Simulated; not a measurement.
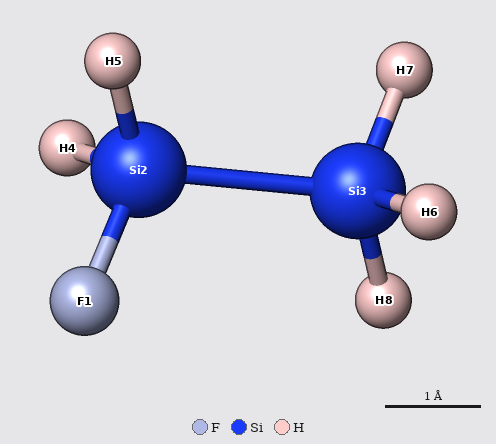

This is the input geometry for a relaxation of Si₂H₅F. A ball-and-stick model, seen at a tilt.

The start comes from PBE-D4/def2-SVP.

All numbers below come from RKS PBE0-D4/def2-TZVP.

Input file:
```yaml
crystal:
  periodic: [false, false, false]
  atoms:
    - {symbol: F, position_ang: [-2.050906, 0.992156, -0.210218]}
    - {symbol: Si, position_ang: [-0.576870, 0.584235, -0.819807]}
    - {symbol: Si, position_ang: [0.634936, -0.612489, 0.801801]}
    - {symbol: H, position_ang: [-0.792736, -0.248307, -2.055544]}
    - {symbol: H, position_ang: [0.140564, 1.851175, -1.203077]}
    - {symbol: H, position_ang: [0.855674, 0.227178, 2.029915]}
    - {symbol: H, position_ang: [1.972176, -0.979154, 0.212769]}
    - {symbol: H, position_ang: [-0.090639, -1.871894, 1.188462]}
basis:
  gaussian: {orbitals: def2-TZVP}
hamiltonian: {xc: pbe0, dispersion: d4}
relax: {f_tol: 0.005, max_steps: 150}
```

What does the optimiser find from here?

Answer. After 5 geometry steps the energy has fallen by 0.94 kcal/mol. Largest force component: 1.1 eV/Å at the start, 0.0045 eV/Å at the end. F1 moves most after the best rigid fit: 0.040 Å. By element the largest moves are F 0.040 Å, H 0.025 Å, Si 0.007 Å. Among the contacts that change: F1–Si2 1.646 → 1.607 Å, Si2–H4 1.506 → 1.486 Å, Si3–H6 1.504 → 1.487 Å, Si2–Si3 2.352 → 2.343 Å.

The structure at the end:

```xyz
8

F    -2.0153    0.9861   -0.2268
Si   -0.5754    0.5811   -0.8136
Si    0.6335   -0.6112    0.8004
H    -0.7987   -0.2375   -2.0339
H     0.1257    1.8347   -1.1957
H     0.8495    0.2182    2.0151
H     1.9557   -0.9711    0.2189
H    -0.0828   -1.8574    1.1798
```

Run time: the PBE0-D4/def2-TZVP relaxation behind this (8 atoms in its input) needed 8.5 s of wall time on 2 threads (processor not recorded). The program was a development build.
